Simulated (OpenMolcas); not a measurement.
# MP2/ANO-S-VDZP run of BCl3 (boron trichloride)

We compute a single-point energy of BCl3 (boron trichloride). 

Program for the calculation: OpenMolcas 26.06.

7 further runs of the same task are left out: 7 set aside as unsound or not needed.

## (1) The system as given

BCl3 has 4 atoms, charge 0, and is taken as a singlet. As SMILES, `ClB(Cl)Cl`. Geometry: relaxed at PBE0-D4/def2-TZVP.

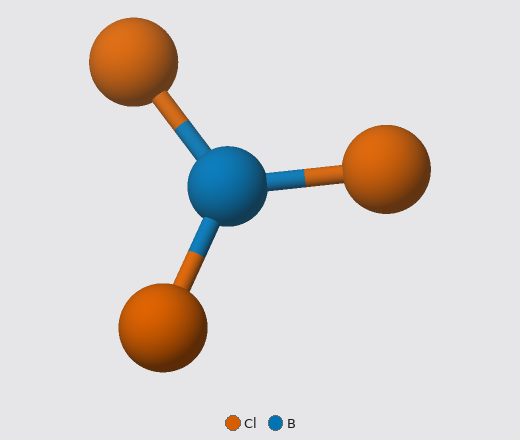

Viewed from a chosen angle; chlorine orange, boron blue.

## (2) A single-point energy at MP2/ANO-S-VDZP

job.inp reads:

```
&gateway
coord
4
angstrom
Cl      -0.257920       0.516440       1.638340
B        0.000000       0.000000      -0.000010
Cl       0.942010      -1.423060      -0.324000
Cl      -0.684100       0.906610      -1.314320
basis
ANO-S-VDZP
group
NoSym
&seward
&scf
prorbitals
1 1
&mbpt2
frozen
16
```

The run is started by

```console
export MOLCAS_MEM=1860
pymolcas job.inp > job.log
```

What it wrote:

```text
--- Start Module: gateway ---

                                              &GATEWAY

                       available to each process: 1.9 GB of memory, 1 thread

++    Symmetry information:
      ---------------------

                    Character Table for C1

                             E
                    a        1  x, y, xy, Rz, z, xz, Ry, yz, Rx, I
--

++    Basis set information:
      ----------------------

      Basis set label: CL.ANO-S...4S3P1D.

      Electronic valence basis set:
      ------------------
      Associated Effective Charge  17.000000 au
      Associated Actual Charge     17.000000 au
      Nuclear Model: Point charge

      Shell  nPrim  nBasis  Cartesian Spherical Contaminant
         s      13       4        X
         p      10       3        X
         d       4       1                 X

      Basis set label: B.ANO-S...3S2P1D.

      Electronic valence basis set:
      ------------------
      Associated Effective Charge   5.000000 au
      Associated Actual Charge      5.000000 au
      Nuclear Model: Point charge

      Shell  nPrim  nBasis  Cartesian Spherical Contaminant
         s      10       3        X
         p       6       2        X
         d       3       1                 X

      Basis set label: CL.ANO-S...4S3P1D.

      Electronic valence basis set:
      ------------------
      Associated Effective Charge  17.000000 au
      Associated Actual Charge     17.000000 au
      Nuclear Model: Point charge

      Shell  nPrim  nBasis  Cartesian Spherical Contaminant
         s      13       4        X
         p      10       3        X
         d       4       1                 X
--

++    Molecular structure info:
      -------------------------

                    ************************************************
                    **** Cartesian Coordinates / bohr, angstrom ****
                    ************************************************

     Center  Label                x              y              z                     x              y              z
        1      CL1             -0.487398       0.975930       3.096014             -0.257920       0.516440       1.638340
        2      B2               0.000000       0.000000      -0.000019              0.000000       0.000000      -0.000010
        3      CL3              1.780141      -2.689194      -0.612271              0.942010      -1.423060      -0.324000
        4      CL4             -1.292762       1.713245      -2.483705             -0.684100       0.906610      -1.314320

                    ***************************************
                    *    InterNuclear Distances / bohr    *
                    ***************************************

               1 CL1           2 B2            3 CL3           4 CL4
    1 CL1      0.000000
    2 B2       3.282593        0.000000
    3 CL3      5.685617        3.282608        0.000000
    4 CL4      5.685552        3.282550        5.685636        0.000000

                    *******************************************
                    *    InterNuclear Distances / angstrom    *
                    *******************************************

               1 CL1           2 B2            3 CL3           4 CL4
    1 CL1      0.000000
    2 B2       1.737073        0.000000
    3 CL3      3.008699        1.737081        0.000000
    4 CL4      3.008665        1.737051        3.008709        0.000000
--

            Nuclear Potential Energy            230.17316170 au

--- Stop Module: gateway /rc=_RC_ALL_IS_WELL_ ---

--- Start Module: seward ---

                                              &SEWARD

                       available to each process: 1.9 GB of memory, 1 thread

               SEWARD will generate:
                  Multipole Moment integrals up to order  2
                  Kinetic Energy integrals
                  Nuclear Attraction integrals (point charge)
                  One-Electron Hamiltonian integrals
                  Velocity integrals
                  Orbital angular momentum around ( -0.0000  -0.0000   0.0000 )
                  Velocity quadrupole around ( -0.0000  -0.0000   0.0000 )
                  Two-Electron Repulsion integrals

                   Integrals are discarded if absolute value <: 1.00E-14
                   Integral cutoff threshold is set to       <: 1.00E-16

            Nuclear Potential Energy            230.17316170 au

      Basis set specifications :
      Symmetry species         a
      Basis functions           68

--- Stop Module: seward /rc=_RC_ALL_IS_WELL_ ---
--- Module seward spent 2 seconds ---

--- Start Module: scf ---

                                                &SCF

                       available to each process: 1.9 GB of memory, 1 thread

++    Input section:
      --------------

      Header of the integral files:

      Cartesian coordinates in angstrom:
      -----------------------------------------------------
      No.  Label        X            Y            Z
      -----------------------------------------------------
       1   CL1       -0.25792000   0.51644000   1.63834000
       2   B2         0.00000000   0.00000000  -0.00001000
       3   CL3        0.94201000  -1.42306000  -0.32400000
       4   CL4       -0.68410000   0.90661000  -1.31432000
      -----------------------------------------------------
      Nuclear repulsion energy =  230.17316170
--

++    Orbital specifications:
      -----------------------

      Symmetry species               1
                                     a
      Frozen orbitals                0
      Occupied orbitals             28
      Secondary orbitals            40
      Deleted orbitals               0
      Total number of orbitals      68
      Number of basis functions     68
--

      Molecular charge                           0.000

++    Optimization specifications:
      ----------------------------

      SCF Algorithm: Conventional
      Minimized density differences are used
      Number of density matrices in core                 5
      Maximum number of NDDO SCF iterations            400
      Maximum number of HF SCF iterations              400
      Threshold for SCF energy change             1.00E-09
      Threshold for density matrix                1.00E-04
      Threshold for Fock matrix                   1.50E-04
      Threshold for linear dependence             1.00E-09
      Threshold at which DIIS is turned on        1.50E-01
      Maximum depth in the DIIS procedure                5
      Maximum depth in the BFGS Hessian update          30
      Threshold at which QNR/C2DIIS is turned on  7.50E-02
      Threshold for Norm(delta) (QNR/C2DIIS)      1.00E-03
      All orbitals punched on: SCFORB
--

      Input vectors read from INPORB
      Orbital file label: *Guess orbitals

++ Convergence information
                                   SCF        iterations: Energy and convergence statistics

Iter     Tot. SCF        One-elec.       Two-elec.     Energy      Max Dij or  Max Fij      DNorm      TNorm      AccCon     Time
         Energy          Energy          Energy        Change      Delta Norm                                                in Sec.

 The total and one-electron energies are shifted by a value of      1000. a.u.

   1  -402.952836067 -1392.157707480   759.031709713   0.00E+00    3.46E-01*   1.25E-01*    1.06E+01   1.91E+02   None         0.
   2  -403.219840327 -1398.859809213   765.466807186  -2.67E-01*   2.99E-01*   1.25E-01*    2.75E+00   1.92E+02   EDIIS        0.
   3  -403.296306605 -1396.362907551   762.893439246  -7.65E-02*   9.50E-02*   5.84E-02*    9.87E-01   1.92E+02   EDIIS        0.
   4  -403.335355571 -1397.381198037   763.872680766  -3.90E-02*   2.57E-02*   1.86E-02*    1.44E-01   1.92E+02   c2DIIS       0.
   5  -403.341843305 -1397.155111446   763.640106441  -6.49E-03*   8.31E-03*   2.71E-03*    3.27E-02   1.92E+02   QNRc2DIIS    0.
   6  -403.342009026 -1397.146424327   763.631253601  -1.66E-04*   8.05E-03*   1.88E-03*    1.07E-02   1.92E+02   QNRc2DIIS    0.
   7  -403.342051207 -1397.142012231   763.626799324  -4.22E-05*   1.16E-03*   4.78E-04*    2.85E-03   1.92E+02   QNRc2DIIS    0.
   8  -403.342054207 -1397.147410445   763.632194539  -3.00E-06*   2.24E-04    5.99E-05     4.98E-04   1.92E+02   QNRc2DIIS    0.
   9  -403.342054287 -1397.145979801   763.630763815  -8.00E-08*   3.15E-05    9.96E-06     1.42E-04   1.92E+02   QNRc2DIIS    0.
  10  -403.342054289 -1397.146856756   763.631640767  -1.97E-09*   9.24E-06    2.45E-06     7.50E-05   1.92E+02   QNRc2DIIS    0.
  11  -403.342054289 -1397.146832750   763.631616761  -1.58E-10    3.37E-06    7.60E-07     2.91E-05   1.92E+02   QNRc2DIIS    0.

       Convergence after  11 Iterations
--

 *****************************************************************************************************************************
 *                                             SCF/KS-DFT Program, Final results                                             *
 *                                                       Final Results                                                       *
 *****************************************************************************************************************************

::    Total SCF energy                              -1403.3420542889
      One-electron energy                           -2397.1468327498
      Two-electron energy                             763.6316167612
      Nuclear repulsion energy                        230.1731616997
      Kinetic energy (interpolated)                  1403.8815989091
      Virial theorem                                    0.9996156765
      Total spin, S(S+1)                                0.0000000000
      Total spin, S                                     0.0000000000
      Max non-diagonal density matrix element           0.0000022853
      Max non-diagonal Fock matrix element              0.0000004100

      All orbitals with orbital energies smaller than  E(LUMO)+0.5 are printed

++    Molecular orbitals:
      -------------------

      Title: SCF orbitals

      Molecular orbitals for symmetry species 1: a

          Orbital            1         2         3         4         5         6         7         8         9        10
          Energy         -104.8524 -104.8524 -104.8524  -10.5861  -10.5861  -10.5861   -8.0537   -8.0537   -8.0537   -8.0508
          Occ. No.          2.0000    2.0000    2.0000    2.0000    2.0000    2.0000    2.0000    2.0000    2.0000    2.0000

          Orbital           11        12        13        14        15        16        17        18        19        20
          Energy           -8.0508   -8.0508   -8.0504   -8.0503   -8.0503   -7.7899   -1.1874   -1.1247   -1.1247   -0.7131
          Occ. No.          2.0000    2.0000    2.0000    2.0000    2.0000    2.0000    2.0000    2.0000    2.0000    2.0000

          Orbital           21        22        23        24        25        26        27        28        29        30
          Energy           -0.6180   -0.6180   -0.5604   -0.4967   -0.4967   -0.4861   -0.4861   -0.4599    0.0784    0.1253
          Occ. No.          2.0000    2.0000    2.0000    2.0000    2.0000    2.0000    2.0000    2.0000    0.0000    0.0000

          Orbital           31        32        33        34        35        36        37        38        39        40
          Energy            0.1253    0.1353    0.1660    0.2530    0.2712    0.2712    0.4072    0.4428    0.4428    0.4874
          Occ. No.          0.0000    0.0000    0.0000    0.0000    0.0000    0.0000    0.0000    0.0000    0.0000    0.0000

          Orbital           41        42        43        44        45
          Energy            0.4874    0.5259    0.5259    0.5506    0.5506
          Occ. No.          0.0000    0.0000    0.0000    0.0000    0.0000

--

++    Molecular charges:
      ------------------

      Mulliken charges per centre and basis function type
      ---------------------------------------------------

                CL1     B2      CL3     CL4
      1s       2.0000  2.0004  2.0000  2.0000
      2s       2.0004  0.7854  2.0004  2.0004
      2px      2.0000  0.4058  2.0000  2.0000
      2pz      2.0000  0.5962  2.0000  2.0000
      2py      2.0000  0.5099  2.0000  2.0000
      3s       1.8669  0.0266  1.8669  1.8669
      3px      1.8621  0.0222  1.6957  1.7807
      3pz      1.3937  0.1147  1.9167  1.5877
      3py      1.8556  0.0728  1.4991  1.7430
      4s      -0.0033  0.0000 -0.0033 -0.0033
      3d2+     0.0010  0.0676  0.0096  0.0036
      3d1+     0.0084  0.0916  0.0031  0.0110
      3d0      0.0218  0.1051  0.0076  0.0085
      3d1-     0.0120  0.1159  0.0064  0.0161
      3d2-     0.0009  0.0469  0.0174  0.0049
      4px     -0.0035  0.0000 -0.0008 -0.0022
      4pz      0.0018  0.0000 -0.0069 -0.0015
      4py     -0.0048  0.0000  0.0011 -0.0029
      Total   17.0130  4.9612 17.0130 17.0129

      N-E     -0.0130  0.0388 -0.0130 -0.0129

      Total electronic charge=   56.000000

      Total            charge=   -0.000000
--

++    Static properties:
      ------------------

      LoProp Charges per center

                   CL1      B2       CL3      CL4
      Nuclear     17.0000   5.0000  17.0000  17.0000
      Electronic -17.0795  -4.7616 -17.0795 -17.0794

      Total       -0.0795   0.2384  -0.0795  -0.0794
--

++    Natural Bond Order analysis
      ---------------------------
      Based on LoProp computed density
      -------------------------------------------------------------------------------------
      Atom A       Atom B       Bond Order
      -------------------------------------------------------------------------------------
      NBO located      0.958 non-bonded electrons on atom CL1
      NBO located      0.997 non-bonded electrons on atom CL1
      NBO located      1.000 non-bonded electrons on atom CL1
      NBO located      1.000 non-bonded electrons on atom CL1
      NBO located      1.000 non-bonded electrons on atom CL1
      NBO located      1.000 non-bonded electrons on atom CL1
      NBO located      0.995 non-bonded electrons on atom B2
      NBO located      0.995 non-bonded electrons on atom CL3
      NBO located      0.996 non-bonded electrons on atom CL3
      NBO located      1.000 non-bonded electrons on atom CL3
      NBO located      1.000 non-bonded electrons on atom CL3
      NBO located      1.000 non-bonded electrons on atom CL3
      NBO located      1.000 non-bonded electrons on atom CL3
      NBO located      0.997 non-bonded electrons on atom CL4
      NBO located      1.000 non-bonded electrons on atom CL4
      NBO located      1.000 non-bonded electrons on atom CL4
      NBO located      1.000 non-bonded electrons on atom CL4
      NBO located      1.000 non-bonded electrons on atom CL4
      The remaining   11.255 electrons are to be considered as diffuse
--

++    Molecular properties:
      ---------------------

      Charge (e):
                      =   -0.0000
      Dipole Moment (debye):
      Origin of the operator (angstrom)=   -0.0000   -0.0000    0.0000
                   X= -6.0809E-05               Y=  9.5665E-05               Z= -1.2686E-04           Total=  1.7013E-04
      Quadrupole Moment (debye*angstrom):
      Origin of the operator (angstrom)=   -0.0000   -0.0000    0.0000
                  XX= -4.3535E+01              XY=  4.2442E-01              XZ= -3.4633E-02              YY= -4.3878E+01
                  YZ= -2.3584E-02              ZZ= -4.4163E+01
      In traceless form (debye*angstrom)
                  XX=  4.8515E-01              XY=  6.3663E-01              XZ= -5.1950E-02              YY= -2.9262E-02
                  YZ= -3.5377E-02              ZZ= -4.5589E-01
--

--- Stop Module: scf /rc=_RC_ALL_IS_WELL_ ---
--- Module scf spent 1 second ---

--- Start Module: mbpt2 ---

                                               &MBPT2

                       available to each process: 1.9 GB of memory, 1 thread

WARNING!
Default frozen orbitals as non valence orbitals is overwritten by user input.
Default values:  16

      Cartesian coordinates in angstrom:
      -----------------------------------------------------
      No.  Label        X            Y            Z
      -----------------------------------------------------
       1   CL1       -0.25792000   0.51644000   1.63834000
       2   B2         0.00000000   0.00000000  -0.00001000
       3   CL3        0.94201000  -1.42306000  -0.32400000
       4   CL4       -0.68410000   0.90661000  -1.31432000
      -----------------------------------------------------
      Nuclear repulsion energy =  230.17316170

      Contents of RUNFILE file:
      -------------------------

      Symmetry species                           1
                                                 a
      Number of basis functions                 68
      Frozen occupied orbitals                  16
      Active occupied orbitals                  12
      Active external orbitals                  40
      Deleted external orbitals                  0

      Reference numbers of frozen occupied orbitals according to the original input sequence
      symmetry species 1                        1  2  3  4  5  6  7  8  9 10 11 12 13 14 15 16

      Energies of the active occupied orbitals

      symmetry species 1                    -1.187400     -1.124672     -1.124666     -0.713123     -0.618032
                                            -0.618030     -0.560370     -0.496732     -0.496730     -0.486061
                                            -0.486058     -0.459907

      Energies of the active external orbitals

      symmetry species 1                     0.078393      0.125284      0.125285      0.135256      0.166010
                                             0.252967      0.271154      0.271160      0.407159      0.442833
                                             0.442838      0.487397      0.487400      0.525862      0.525866
                                             0.550554      0.550559      0.592645      0.619882      0.664611
                                             0.699176      0.699180      0.723719      0.735151      0.735155
                                             0.867062      0.867066      0.897619      0.927973      0.970863
                                             0.970870      1.000442      1.115179      1.321974      1.321990
                                             1.336104      1.336113      1.532513      1.815157      1.815164

      ********************************************************************************************************
      *                                               Results                                                *
      ********************************************************************************************************

 Conventional algorithm used...

       SCF energy                           =    -1403.3420542889 a.u.
       Second-order correlation energy      =       -0.5039302332 a.u.

       Total energy                         =    -1403.8459845222 a.u.
       Reference weight ( Cref**2 )         =        0.82249

::    Total MBPT2 energy                            -1403.8459845222

       Zeroth-order energy (E0)             =     -639.7104375278 a.u.

       Shanks-type energy S1(E)             =    -1403.8463172917 a.u.

       Data processing and timing information:

       Section                                              time(sec)
                                                          CPU  Elapsed

      Input data processing                              0.03      0.03
      Transformation of integrals                        0.09      0.10
      MBPT2 calculations (BJAI)                          0.00      0.00
      Total MBPT2 calculations                           0.12      0.13

--- Stop Module: mbpt2 /rc=_RC_ALL_IS_WELL_ ---

.##################.
.# Happy landing! #.
.##################.

    Timing: Wall=4.89 User=4.16 System=0.72
```

Run time: 5.4 s. Hardware: 1 thread of Arm Neoverse V1, shared host; peak memory 0.41 GiB.

## (3) Summary of results

Level: MP2/ANO-S-VDZP, 16 core orbitals frozen.

| quantity | value |
| --- | --- |
| total energy | -1403.84598 Eh |
| dipole moment (mean-field density) | 0.00 D |
| HOMO energy (Hartree–Fock orbitals) | -12.51 eV |
| LUMO energy (Hartree–Fock orbitals) | 2.13 eV |
| HOMO–LUMO gap (Hartree–Fock orbitals) | 14.65 eV |
| correlation energy (16 core orbitals frozen) | -503.9 mEh |
